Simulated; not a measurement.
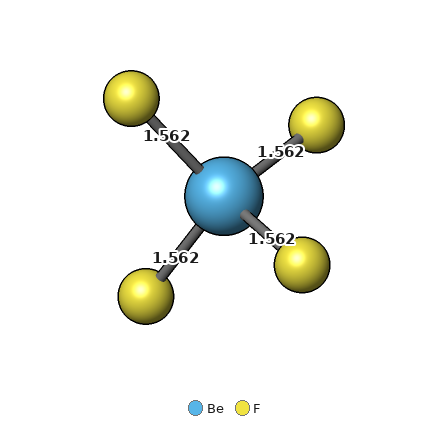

The surroundings of site Be1 (at 0.250, 0.250, 0.250) in BeZnF$_{4}$ in space group F-43m, with bond lengths in Å.

Source of the atomic positions: the end point of a relaxation with DFT PBE, scalar-relativistic, plane waves, PAW; the starting structure was generated, so it need not be a known form of this composition.

```
Be Zn F
1.0
     8.02942    0.00000    0.00000
     0.00000    8.02942    0.00000
     0.00000    0.00000    8.02942
Be Zn F
4 4 16
Direct
  0.25000 0.25000 0.25000
  0.25000 0.75000 0.75000
  0.75000 0.25000 0.75000
  0.75000 0.75000 0.25000
  0.50000 0.00000 0.00000
  0.50000 0.50000 0.50000
  0.00000 0.00000 0.50000
  0.00000 0.50000 0.00000
  0.63768 0.13768 0.86232
  0.36232 0.13768 0.13768
  0.86232 0.36232 0.86232
  0.13768 0.36232 0.13768
  0.63768 0.63768 0.36232
  0.36232 0.63768 0.63768
  0.86232 0.86232 0.36232
  0.13768 0.86232 0.63768
  0.13768 0.13768 0.36232
  0.86232 0.13768 0.63768
  0.36232 0.36232 0.36232
  0.63768 0.36232 0.63768
  0.13768 0.63768 0.86232
  0.86232 0.63768 0.13768
  0.36232 0.86232 0.86232
  0.63768 0.86232 0.13768
```

Bond valence s = exp((R0 − d)/b), R0 fitted to published crystal structures with b = 0.37 Å; R0 in Å: Be2+–F 1.279.

**Calculate the bond-valence sum of Be1 from the bonds drawn.**

4 × 0.465 = 1.86 v.u., against a formal valence of 2: underbonded (bonds long for this ion) by 0.14.

Further R0 (Å): Zn2+–F 1.615.

**And over the whole structure?**

```tsv
site	x, y, z	formal valence	bond-valence sum	difference
Be1	0.250, 0.250, 0.250	+2	1.86	-0.14
Zn1	0.500, 0.000, 0.000	+2	1.79	-0.21
F1	0.638, 0.138, 0.862	−1	0.91	-0.09
```

These sums include all anions within 5 Å. The global instability index (root mean square of the differences over all atoms) is 0.12 v.u.: moderate strain, common in real structures. Cells relaxed with PBE tend to have slightly long bonds, which would lower such sums; a cell held at other lengths needn't follow.

The PBE cell relaxation behind this (6 atoms in its input) needed 22 s of wall time on one thread of Arm Neoverse V2, with a peak memory of 0.35 GiB. The command was `dft run input.yaml --threads 1 --pin off --max-ram 2048MiB --backend cpu --events-out ev --progress --plain --runs-dir out`. The host was shared, so the time is rough. The program was a development build.
